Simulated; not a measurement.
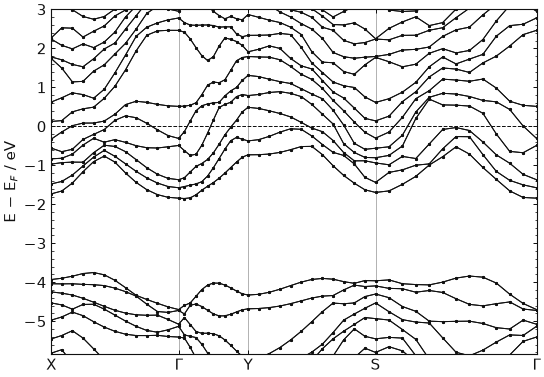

Band structure. Energies are counted from the Fermi level.

System: a (101) slab cut from Tl (P6_3/mmc), 8 atoms in the cell.

```cif
data_structure
_symmetry_space_group_name_H-M 'P 1'
_symmetry_Int_Tables_number 1
_cell_length_a 3.6124
_cell_length_b 6.6349
_cell_length_c 23.6358
_cell_angle_alpha 90.000
_cell_angle_beta 90.000
_cell_angle_gamma 105.797
_cell_volume 545.11
loop_
_atom_site_label
_atom_site_type_symbol
_atom_site_fract_x
_atom_site_fract_y
_atom_site_fract_z
_atom_site_occupancy
Tl1 Tl 0.99475 0.97337 0.32230 1
Tl2 Tl 0.25863 0.50862 0.33683 1
Tl3 Tl 0.60913 0.21159 0.43453 1
Tl4 Tl 0.86735 0.74710 0.45238 1
Tl5 Tl 0.23295 0.45351 0.54762 1
Tl6 Tl 0.49118 0.98902 0.56547 1
Tl7 Tl 0.84168 0.69199 0.66317 1
Tl8 Tl 0.10556 0.22724 0.67770 1
```

Method: DFT PBE, spin-orbit coupling, plane waves, PAW, 10×6×1 k mesh, 420 eV cutoff, Gaussian smearing of 0.1 eV.

Q: Metal, semiconductor or insulator?

A: A metal: 8 spinor bands cross the Fermi level along this path (the two partners of a degenerate pair count as two).

Q: Which levels at X lie nearest to the Fermi level?

A: At X the nearest levels lie 0.33 eV below and 0.12 eV above the Fermi level.

Q: On which lines of the path do bands cross the Fermi level?

A: Bands cross the Fermi level on every line of the path.

The PBE single point with spin-orbit coupling behind this (8 atoms in its input) needed 35 min (wall time) on 2 threads of Arm Neoverse V1, with a peak memory of 5 GiB. Command: `dft run input.yaml --threads 2 --pin off --max-ram 5632MiB --backend cpu --events-out ev --progress --plain --runs-dir out`. The host was shared, and the program was a development build.
